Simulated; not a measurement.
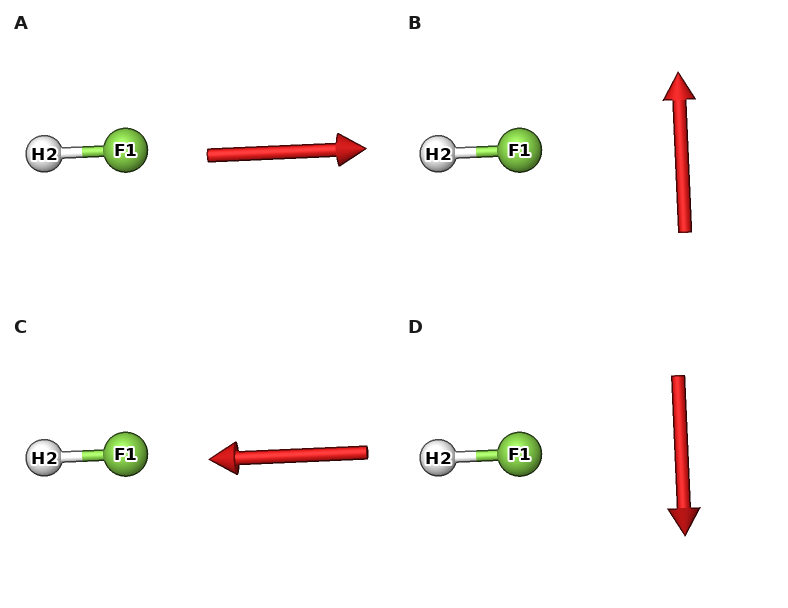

The same molecule four times, each with an arrow. The geometry was computed by an optimisation with PBE0-D4/def2-TZVP. No frequency run is at hand to confirm it as a minimum. Method: RKS PBE0-D4/def2-TZVP.

> Which arrow points along the dipole moment, from the negative to the positive end?

C. The dipole moment is 1.93 D; it points from the side of F1 to the side of H2 (the outermost atoms at the two ends).

Cost: the PBE0-D4/def2-TZVP relaxation behind this (2 atoms in its input) took 0.6 s of wall time on 2 threads of Arm Neoverse V1. The host was shared, so the time is rough. The program was a development build.
